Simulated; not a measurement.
Molecular dynamics, with input and output: GeH$_{4}$O$_{2}$ (part 1 of 3)

The run: molecular dynamics of GeH$_{4}$O$_{2}$. Method and program: RKS PBE-D4/def2-TZVP.

It belongs to a series of runs on one base structure; here: dynamics from the highest image of the converged band. Figures and captions count atoms from 1; the log counts them from 0 in places.

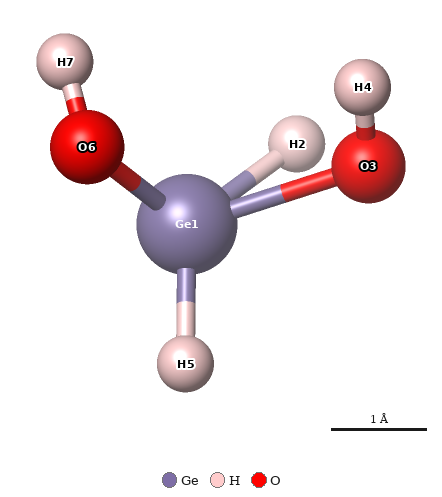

**Figure 1.** The starting structure (ball-and-stick view, seen at a tilt; atoms are numbered from 1 in the order of the input). Sticks mark near contacts. Bond lengths as drawn: Ge–H 1.56 to 1.63 Å, Ge–O 1.81 to 2.05 Å and H–O 0.97 to 0.98 Å.

The input:
```yaml
crystal:
  periodic: [false, false, false]
  atoms:
    - { symbol: Ge, position_ang: [-0.244636, 0.143373, 0.377953] }
    - { symbol: H, position_ang: [0.895959, -0.021167, 1.536937] }
    - { symbol: O, position_ang: [1.796476, -0.046412, 0.414254] }
    - { symbol: H, position_ang: [2.005963, -0.991166, 0.270632] }
    - { symbol: H, position_ang: [-0.468348, 1.253265, -0.698335] }
    - { symbol: O, position_ang: [-0.850709, -1.310205, -0.514783] }
    - { symbol: H, position_ang: [-0.942207, -2.069289, 0.085541] }
basis:
  gaussian: { orbitals: def2-TZVP }
hamiltonian:
  xc: pbe
  dispersion: d4
md:
  timestep: 0.5
  n_steps: 200
  ensemble: nve
  temperature: 100.0
  initial_velocities: maxwell_boltzmann
  seed: 7959
```

Run on 4 threads of AMD EPYC (Zen 5), 16 GiB of memory available, shared host.

Run as:
```bash
dft run input.yaml --threads 4 --pin off --max-ram 5120MiB --backend cpu --events-out ev --progress --plain --runs-dir out
```

Log:
```
Engine: dft, x86_64-unknown-linux-gnu
Functional definition: PBE
  parameter kappa = 0.804
  parameter beta = 0.06672455060314922
  exchange = pbe_x(kappa = kappa, mu = beta*pi^2/3)
  correlation = pbe_c(beta = beta)
836 factors; their error is unknown
mean field evaluation 1: about -60651.5693 eV, gradient 9.2e1 eV
mean field evaluation 2: about -60527.2683 eV, gradient 2.3e2 eV
mean field evaluation 4: about -60658.4271 eV, gradient 5.8e1 eV
mean field evaluation 8: about -60665.3455 eV, gradient 3.1e-1 eV
mean field evaluation 16: about -60665.3304 eV, gradient 5.5e-3 eV
mean field -60665.33043835 eV, -2229.4097731714 hartree, gradient 4.3e-5 eV, S^2 0.000000; 0 other end points of the search recorded, 0 dependent functions left out
the calculation of the forces begins
reference -60665.33047158 eV, -2229.4097743927 hartree; 26, 26 occupied and 108, 108 virtual orbitals, 836 factors
md step     0: t =     0.00 fs  T =   100.0 K  F+E_penalty+E_count = -60665.42405850 eV  E_kin = 0.064630 eV  conserved = -60665.35942850 eV  (30 SCF iters)
these checks for a lower state are left out or cut short: starts, cluster_reference, orbital_swaps, neighbouring_geometries, increment
836 factors; their error is unknown
mean field -60665.32877842 eV, -2229.4097121701 hartree, gradient 8.6e-6 eV, S^2 0.000000; 0 other end points of the search recorded, 0 dependent functions left out
the calculation of the forces begins
reference -60665.32881167 eV, -2229.4097133923 hartree; 26, 26 occupied and 108, 108 virtual orbitals, 836 factors
md step     1: t =     0.50 fs  T =    97.6 K  F+E_penalty+E_count = -60665.42250018 eV  E_kin = 0.063103 eV  conserved = -60665.35939732 eV  (34 SCF iters)
[... from here on the SCF iterations and repeated set-up lines of each step are left out, up to the last step ...]
md step     2: t =     1.00 fs  T =    91.5 K  F+E_penalty+E_count = -60665.41847801 eV  E_kin = 0.059164 eV  conserved = -60665.35931385 eV  (34 SCF iters)
md step     3: t =     1.50 fs  T =    83.7 K  F+E_penalty+E_count = -60665.41328938 eV  E_kin = 0.054076 eV  conserved = -60665.35921356 eV  (34 SCF iters)
md step     4: t =     2.00 fs  T =    76.3 K  F+E_penalty+E_count = -60665.40848357 eV  E_kin = 0.049341 eV  conserved = -60665.35914245 eV  (34 SCF iters)
md step     5: t =     2.50 fs  T =    71.2 K  F+E_penalty+E_count = -60665.40516122 eV  E_kin = 0.046030 eV  conserved = -60665.35913089 eV  (34 SCF iters)
md step     6: t =     3.00 fs  T =    68.6 K  F+E_penalty+E_count = -60665.40351044 eV  E_kin = 0.044334 eV  conserved = -60665.35917611 eV  (34 SCF iters)
md step     7: t =     3.50 fs  T =    67.5 K  F+E_penalty+E_count = -60665.40284725 eV  E_kin = 0.043602 eV  conserved = -60665.35924486 eV  (34 SCF iters)
md step     8: t =     4.00 fs  T =    66.3 K  F+E_penalty+E_count = -60665.40211843 eV  E_kin = 0.042823 eV  conserved = -60665.35929498 eV  (33 SCF iters)
md step     9: t =     4.50 fs  T =    63.8 K  F+E_penalty+E_count = -60665.40054598 eV  E_kin = 0.041247 eV  conserved = -60665.35929936 eV  (33 SCF iters)
md step    10: t =     5.00 fs  T =    60.0 K  F+E_penalty+E_count = -60665.39805098 eV  E_kin = 0.038794 eV  conserved = -60665.35925725 eV  (33 SCF iters)
md step    11: t =     5.50 fs  T =    55.8 K  F+E_penalty+E_count = -60665.39527601 eV  E_kin = 0.036086 eV  conserved = -60665.35919002 eV  (33 SCF iters)
md step    12: t =     6.00 fs  T =    52.8 K  F+E_penalty+E_count = -60665.39326136 eV  E_kin = 0.034133 eV  conserved = -60665.35912810 eV  (34 SCF iters)
md step    13: t =     6.50 fs  T =    52.4 K  F+E_penalty+E_count = -60665.39297071 eV  E_kin = 0.033873 eV  conserved = -60665.35909785 eV  (34 SCF iters)
md step    14: t =     7.00 fs  T =    55.3 K  F+E_penalty+E_count = -60665.39487679 eV  E_kin = 0.035765 eV  conserved = -60665.35911182 eV  (34 SCF iters)
md step    15: t =     7.50 fs  T =    61.3 K  F+E_penalty+E_count = -60665.39875897 eV  E_kin = 0.039593 eV  conserved = -60665.35916558 eV  (34 SCF iters)
md step    16: t =     8.00 fs  T =    68.9 K  F+E_penalty+E_count = -60665.40377615 eV  E_kin = 0.044538 eV  conserved = -60665.35923801 eV  (34 SCF iters)
md step    17: t =     8.50 fs  T =    76.6 K  F+E_penalty+E_count = -60665.40880162 eV  E_kin = 0.049504 eV  conserved = -60665.35929760 eV  (52 SCF iters)
md step    18: t =     9.00 fs  T =    82.9 K  F+E_penalty+E_count = -60665.41292148 eV  E_kin = 0.053609 eV  conserved = -60665.35931274 eV  (33 SCF iters)
md step    19: t =     9.50 fs  T =    87.7 K  F+E_penalty+E_count = -60665.41592614 eV  E_kin = 0.056661 eV  conserved = -60665.35926542 eV  (33 SCF iters)
md step    20: t =    10.00 fs  T =    91.9 K  F+E_penalty+E_count = -60665.41858070 eV  E_kin = 0.059418 eV  conserved = -60665.35916259 eV  (33 SCF iters)
md step    21: t =    10.50 fs  T =    98.2 K  F+E_penalty+E_count = -60665.42250651 eV  E_kin = 0.063469 eV  conserved = -60665.35903702 eV  (33 SCF iters)
md step    22: t =    11.00 fs  T =   109.5 K  F+E_penalty+E_count = -60665.42967192 eV  E_kin = 0.070740 eV  conserved = -60665.35893222 eV  (33 SCF iters)
md step    23: t =    11.50 fs  T =   128.2 K  F+E_penalty+E_count = -60665.44172519 eV  E_kin = 0.082847 eV  conserved = -60665.35887841 eV  (33 SCF iters)
md step    24: t =    12.00 fs  T =   155.8 K  F+E_penalty+E_count = -60665.45953947 eV  E_kin = 0.100666 eV  conserved = -60665.35887387 eV  (33 SCF iters)
md step    25: t =    12.50 fs  T =   192.4 K  F+E_penalty+E_count = -60665.48324341 eV  E_kin = 0.124356 eV  conserved = -60665.35888747 eV  (33 SCF iters)
md step    26: t =    13.00 fs  T =   238.0 K  F+E_penalty+E_count = -60665.51270076 eV  E_kin = 0.153819 eV  conserved = -60665.35888153 eV  (32 SCF iters)
md step    27: t =    13.50 fs  T =   292.8 K  F+E_penalty+E_count = -60665.54810269 eV  E_kin = 0.189264 eV  conserved = -60665.35883899 eV  (32 SCF iters)
md step    28: t =    14.00 fs  T =   358.2 K  F+E_penalty+E_count = -60665.59026012 eV  E_kin = 0.231478 eV  conserved = -60665.35878176 eV  (32 SCF iters)
md step    29: t =    14.50 fs  T =   435.6 K  F+E_penalty+E_count = -60665.64032111 eV  E_kin = 0.281546 eV  conserved = -60665.35877477 eV  (32 SCF iters, 3 dispersion substeps)
md step    30: t =    15.00 fs  T =   526.0 K  F+E_penalty+E_count = -60665.69884931 eV  E_kin = 0.339929 eV  conserved = -60665.35892037 eV  (31 SCF iters, 3 dispersion substeps)
md step    31: t =    15.50 fs  T =   626.7 K  F+E_penalty+E_count = -60665.76437656 eV  E_kin = 0.405037 eV  conserved = -60665.35933970 eV  (31 SCF iters, 3 dispersion substeps)
md step    32: t =    16.00 fs  T =   729.8 K  F+E_penalty+E_count = -60665.83177230 eV  E_kin = 0.471660 eV  conserved = -60665.36011191 eV  (31 SCF iters, 3 dispersion substeps)
md step    33: t =    16.50 fs  T =   820.5 K  F+E_penalty+E_count = -60665.89138950 eV  E_kin = 0.530257 eV  conserved = -60665.36113230 eV  (31 SCF iters, 3 dispersion substeps)
md step    34: t =    17.00 fs  T =   880.6 K  F+E_penalty+E_count = -60665.93104777 eV  E_kin = 0.569142 eV  conserved = -60665.36190621 eV  (31 SCF iters, 3 dispersion substeps)
md step    35: t =    17.50 fs  T =   900.3 K  F+E_penalty+E_count = -60665.94340869 eV  E_kin = 0.581837 eV  conserved = -60665.36157189 eV  (31 SCF iters, 3 dispersion substeps)
md step    36: t =    18.00 fs  T =   894.1 K  F+E_penalty+E_count = -60665.93753680 eV  E_kin = 0.577866 eV  conserved = -60665.35967050 eV  (31 SCF iters, 3 dispersion substeps)
md step    37: t =    18.50 fs  T =   906.6 K  F+E_penalty+E_count = -60665.94332243 eV  E_kin = 0.585928 eV  conserved = -60665.35739423 eV  (31 SCF iters, 3 dispersion substeps)
md step    38: t =    19.00 fs  T =   984.3 K  F+E_penalty+E_count = -60665.99328754 eV  E_kin = 0.636158 eV  conserved = -60665.35712906 eV  (31 SCF iters, 3 dispersion substeps)
md step    39: t =    19.50 fs  T =  1131.0 K  F+E_penalty+E_count = -60666.09046308 eV  E_kin = 0.730934 eV  conserved = -60665.35952928 eV  (31 SCF iters, 3 dispersion substeps)
md step    40: t =    20.00 fs  T =  1296.4 K  F+E_penalty+E_count = -60666.20033912 eV  E_kin = 0.837842 eV  conserved = -60665.36249674 eV  (32 SCF iters, 3 dispersion substeps)
md step    41: t =    20.50 fs  T =  1416.4 K  F+E_penalty+E_count = -60666.27933491 eV  E_kin = 0.915419 eV  conserved = -60665.36391625 eV  (32 SCF iters, 3 dispersion substeps)
md step    42: t =    21.00 fs  T =  1456.7 K  F+E_penalty+E_count = -60666.30503461 eV  E_kin = 0.941489 eV  conserved = -60665.36354559 eV  (32 SCF iters, 3 dispersion substeps)
md step    43: t =    21.50 fs  T =  1422.2 K  F+E_penalty+E_count = -60666.28145335 eV  E_kin = 0.919199 eV  conserved = -60665.36225431 eV  (32 SCF iters, 3 dispersion substeps)
md step    44: t =    22.00 fs  T =  1340.8 K  F+E_penalty+E_count = -60666.22740363 eV  E_kin = 0.866564 eV  conserved = -60665.36084004 eV  (32 SCF iters, 3 dispersion substeps)
md step    45: t =    22.50 fs  T =  1245.4 K  F+E_penalty+E_count = -60666.16458908 eV  E_kin = 0.804922 eV  conserved = -60665.35966746 eV  (32 SCF iters, 3 dispersion substeps)
md step    46: t =    23.00 fs  T =  1164.8 K  F+E_penalty+E_count = -60666.11159529 eV  E_kin = 0.752781 eV  conserved = -60665.35881462 eV  (32 SCF iters, 3 dispersion substeps)
md step    47: t =    23.50 fs  T =  1120.1 K  F+E_penalty+E_count = -60666.08222207 eV  E_kin = 0.723951 eV  conserved = -60665.35827107 eV  (32 SCF iters, 3 dispersion substeps)
md step    48: t =    24.00 fs  T =  1125.3 K  F+E_penalty+E_count = -60666.08534888 eV  E_kin = 0.727304 eV  conserved = -60665.35804472 eV  (31 SCF iters, 3 dispersion substeps)
md step    49: t =    24.50 fs  T =  1185.9 K  F+E_penalty+E_count = -60666.12467135 eV  E_kin = 0.766476 eV  conserved = -60665.35819538 eV  (31 SCF iters, 3 dispersion substeps)
md step    50: t =    25.00 fs  T =  1298.0 K  F+E_penalty+E_count = -60666.19773227 eV  E_kin = 0.838904 eV  conserved = -60665.35882853 eV  (50 SCF iters, 3 dispersion substeps)
md step    51: t =    25.50 fs  T =  1445.6 K  F+E_penalty+E_count = -60666.29436938 eV  E_kin = 0.934321 eV  conserved = -60665.36004836 eV  (31 SCF iters, 3 dispersion substeps)
md step    52: t =    26.00 fs  T =  1599.2 K  F+E_penalty+E_count = -60666.39539463 eV  E_kin = 1.033558 eV  conserved = -60665.36183642 eV  (31 SCF iters, 3 dispersion substeps)
md step    53: t =    26.50 fs  T =  1717.0 K  F+E_penalty+E_count = -60666.47349631 eV  E_kin = 1.109704 eV  conserved = -60665.36379183 eV  (31 SCF iters, 3 dispersion substeps)
md step    54: t =    27.00 fs  T =  1756.6 K  F+E_penalty+E_count = -60666.50015125 eV  E_kin = 1.135318 eV  conserved = -60665.36483340 eV  (31 SCF iters, 3 dispersion substeps)
md step    55: t =    27.50 fs  T =  1700.0 K  F+E_penalty+E_count = -60666.46215369 eV  E_kin = 1.098695 eV  conserved = -60665.36345851 eV  (31 SCF iters, 3 dispersion substeps)
md step    56: t =    28.00 fs  T =  1582.4 K  F+E_penalty+E_count = -60666.38220409 eV  E_kin = 1.022735 eV  conserved = -60665.35946951 eV  (31 SCF iters, 3 dispersion substeps)
md step    57: t =    28.50 fs  T =  1489.6 K  F+E_penalty+E_count = -60666.31859264 eV  E_kin = 0.962715 eV  conserved = -60665.35587810 eV  (31 SCF iters, 3 dispersion substeps)
md step    58: t =    29.00 fs  T =  1493.7 K  F+E_penalty+E_count = -60666.32179050 eV  E_kin = 0.965380 eV  conserved = -60665.35641099 eV  (30 SCF iters, 3 dispersion substeps)
md step    59: t =    29.50 fs  T =  1585.0 K  F+E_penalty+E_count = -60666.38464687 eV  E_kin = 1.024377 eV  conserved = -60665.36026938 eV  (31 SCF iters, 3 dispersion substeps)
md step    60: t =    30.00 fs  T =  1685.2 K  F+E_penalty+E_count = -60666.45257344 eV  E_kin = 1.089113 eV  conserved = -60665.36346013 eV  (31 SCF iters, 3 dispersion substeps)
md step    61: t =    30.50 fs  T =  1722.9 K  F+E_penalty+E_count = -60666.47755535 eV  E_kin = 1.113496 eV  conserved = -60665.36405898 eV  (31 SCF iters, 3 dispersion substeps)
md step    62: t =    31.00 fs  T =  1678.6 K  F+E_penalty+E_count = -60666.44774388 eV  E_kin = 1.084880 eV  conserved = -60665.36286412 eV  (31 SCF iters, 3 dispersion substeps)
md step    63: t =    31.50 fs  T =  1574.7 K  F+E_penalty+E_count = -60666.37892533 eV  E_kin = 1.017734 eV  conserved = -60665.36119165 eV  (31 SCF iters, 3 dispersion substeps)
md step    64: t =    32.00 fs  T =  1448.4 K  F+E_penalty+E_count = -60666.29587326 eV  E_kin = 0.936124 eV  conserved = -60665.35974906 eV  (31 SCF iters, 3 dispersion substeps)
md step    65: t =    32.50 fs  T =  1334.3 K  F+E_penalty+E_count = -60666.22105257 eV  E_kin = 0.862333 eV  conserved = -60665.35871945 eV  (31 SCF iters, 3 dispersion substeps)
md step    66: t =    33.00 fs  T =  1257.8 K  F+E_penalty+E_count = -60666.17099315 eV  E_kin = 0.812902 eV  conserved = -60665.35809116 eV  (31 SCF iters, 3 dispersion substeps)
md step    67: t =    33.50 fs  T =  1234.8 K  F+E_penalty+E_count = -60666.15590941 eV  E_kin = 0.798058 eV  conserved = -60665.35785157 eV  (32 SCF iters, 3 dispersion substeps)
md step    68: t =    34.00 fs  T =  1271.2 K  F+E_penalty+E_count = -60666.17962966 eV  E_kin = 0.821581 eV  conserved = -60665.35804842 eV  (31 SCF iters, 3 dispersion substeps)
md step    69: t =    34.50 fs  T =  1361.6 K  F+E_penalty+E_count = -60666.23880064 eV  E_kin = 0.880014 eV  conserved = -60665.35878685 eV  (32 SCF iters, 3 dispersion substeps)
md step    70: t =    35.00 fs  T =  1487.3 K  F+E_penalty+E_count = -60666.32141963 eV  E_kin = 0.961246 eV  conserved = -60665.36017345 eV  (31 SCF iters, 3 dispersion substeps)
md step    71: t =    35.50 fs  T =  1614.6 K  F+E_penalty+E_count = -60666.40568057 eV  E_kin = 1.043526 eV  conserved = -60665.36215471 eV  (31 SCF iters, 3 dispersion substeps)
md step    72: t =    36.00 fs  T =  1698.1 K  F+E_penalty+E_count = -60666.46170692 eV  E_kin = 1.097509 eV  conserved = -60665.36419768 eV  (31 SCF iters, 3 dispersion substeps)
md step    73: t =    36.50 fs  T =  1695.5 K  F+E_penalty+E_count = -60666.46077052 eV  E_kin = 1.095784 eV  conserved = -60665.36498698 eV  (31 SCF iters, 3 dispersion substeps)
md step    74: t =    37.00 fs  T =  1597.3 K  F+E_penalty+E_count = -60666.39526250 eV  E_kin = 1.032314 eV  conserved = -60665.36294820 eV  (31 SCF iters, 3 dispersion substeps)
md step    75: t =    37.50 fs  T =  1456.1 K  F+E_penalty+E_count = -60666.29955399 eV  E_kin = 0.941089 eV  conserved = -60665.35846481 eV  (31 SCF iters, 3 dispersion substeps)
md step    76: t =    38.00 fs  T =  1369.5 K  F+E_penalty+E_count = -60666.24050360 eV  E_kin = 0.885096 eV  conserved = -60665.35540739 eV  (31 SCF iters, 3 dispersion substeps)
md step    77: t =    38.50 fs  T =  1400.2 K  F+E_penalty+E_count = -60666.26201406 eV  E_kin = 0.904938 eV  conserved = -60665.35707611 eV  (31 SCF iters, 3 dispersion substeps)
md step    78: t =    39.00 fs  T =  1515.2 K  F+E_penalty+E_count = -60666.34060689 eV  E_kin = 0.979283 eV  conserved = -60665.36132434 eV  (30 SCF iters, 3 dispersion substeps)
md step    79: t =    39.50 fs  T =  1624.1 K  F+E_penalty+E_count = -60666.41367914 eV  E_kin = 1.049651 eV  conserved = -60665.36402782 eV  (31 SCF iters, 3 dispersion substeps)
md step    80: t =    40.00 fs  T =  1660.6 K  F+E_penalty+E_count = -60666.43730935 eV  E_kin = 1.073239 eV  conserved = -60665.36407081 eV  (31 SCF iters, 3 dispersion substeps)
md step    81: t =    40.50 fs  T =  1614.5 K  F+E_penalty+E_count = -60666.40612079 eV  E_kin = 1.043464 eV  conserved = -60665.36265709 eV  (31 SCF iters, 3 dispersion substeps)
md step    82: t =    41.00 fs  T =  1512.7 K  F+E_penalty+E_count = -60666.33862931 eV  E_kin = 0.977632 eV  conserved = -60665.36099709 eV  (31 SCF iters, 3 dispersion substeps)
md step    83: t =    41.50 fs  T =  1392.1 K  F+E_penalty+E_count = -60666.25934055 eV  E_kin = 0.899728 eV  conserved = -60665.35961245 eV  (51 SCF iters, 3 dispersion substeps)
md step    84: t =    42.00 fs  T =  1286.1 K  F+E_penalty+E_count = -60666.18981994 eV  E_kin = 0.831206 eV  conserved = -60665.35861412 eV  (31 SCF iters, 3 dispersion substeps)
md step    85: t =    42.50 fs  T =  1219.3 K  F+E_penalty+E_count = -60666.14606677 eV  E_kin = 0.788055 eV  conserved = -60665.35801209 eV  (31 SCF iters, 3 dispersion substeps)
md step    86: t =    43.00 fs  T =  1206.8 K  F+E_penalty+E_count = -60666.13782851 eV  E_kin = 0.779987 eV  conserved = -60665.35784194 eV  (31 SCF iters, 3 dispersion substeps)
md step    87: t =    43.50 fs  T =  1252.7 K  F+E_penalty+E_count = -60666.16781302 eV  E_kin = 0.809625 eV  conserved = -60665.35818808 eV  (31 SCF iters, 3 dispersion substeps)
md step    88: t =    44.00 fs  T =  1348.0 K  F+E_penalty+E_count = -60666.23037305 eV  E_kin = 0.871213 eV  conserved = -60665.35916038 eV  (32 SCF iters, 3 dispersion substeps)
md step    89: t =    44.50 fs  T =  1468.8 K  F+E_penalty+E_count = -60666.31007914 eV  E_kin = 0.949274 eV  conserved = -60665.36080547 eV  (32 SCF iters, 3 dispersion substeps)
```

Cost: the PBE-D4/def2-TZVP dynamics run behind this (7 atoms in its input) took 63 s of wall time on 4 threads of AMD EPYC 9R45 (Zen 5). The machine was shared with other jobs. The program was a development build.
